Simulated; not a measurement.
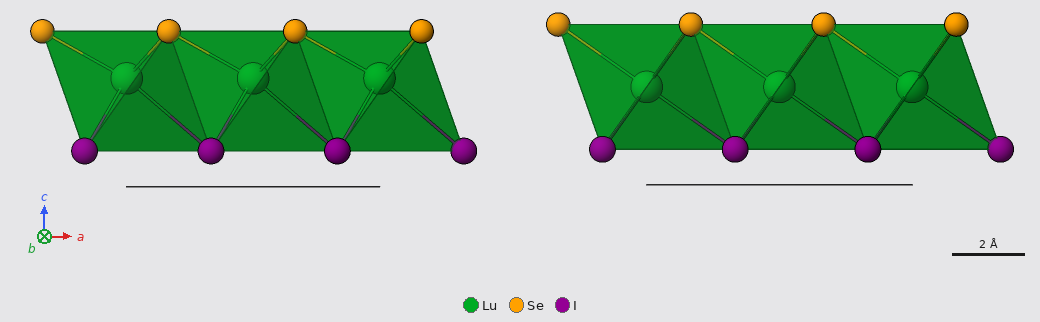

Two geometries of a slab of composition LuSeI (coarse preliminary run), drawn at one scale. One is the start of a relaxation, the other its converged end. Style: polyhedral. Shown: the 2 × 2 repeat of the cell, outlined in the plane, without the vacuum, along the b axis.

Theory: DFT PBE+D3(BJ), scalar-relativistic, plane waves, PAW. (plane-wave cutoff 420 eV; k-point mesh 6 × 6 × 1; occupations gaussian; smearing width 0.1 eV; no spin polarisation; cell and atoms relaxed; force threshold 0.05 eV/Å; at most 80 steps)

**Which of the two is the end point?**

The left one is the relaxed one. The energy falls by 0.965 eV per cell of the calculation in 4 accepted moves (5 points after the start). Largest force component: 3.4 eV/Å at the start, 0.03 eV/Å at the end. The SCF was repeated once at an unchanged geometry on a basis and grid sized afresh for the cell, which shifted the energy by 1.2 meV per cell of the calculation at most. The largest move relative to the cell and the layer's centre is that of the Lu atom, 0.24 Å along the normal (+c). By element the largest moves are Lu 0.24 Å, Se 0.19 Å, I 0.05 Å. In the plane the drawn cell goes a 8.601 → 8.193 Å (−4.7 %), b 8.601 → 8.193 Å (−4.7 %). Some distances before and after: Lu–Se 3.038 → 2.709 Å, I–Lu 3.038 → 3.122 Å. Bond angles that change, for instance: Se–Lu–I 180.0° → 168.4°, Se–Lu–Se 90.1° → 98.2°, Lu–Se–Lu 90.1° → 98.2°. The run took 81 s on 2 threads of Arm Neoverse N1, with other jobs on the host, peak memory 0.73 GiB.
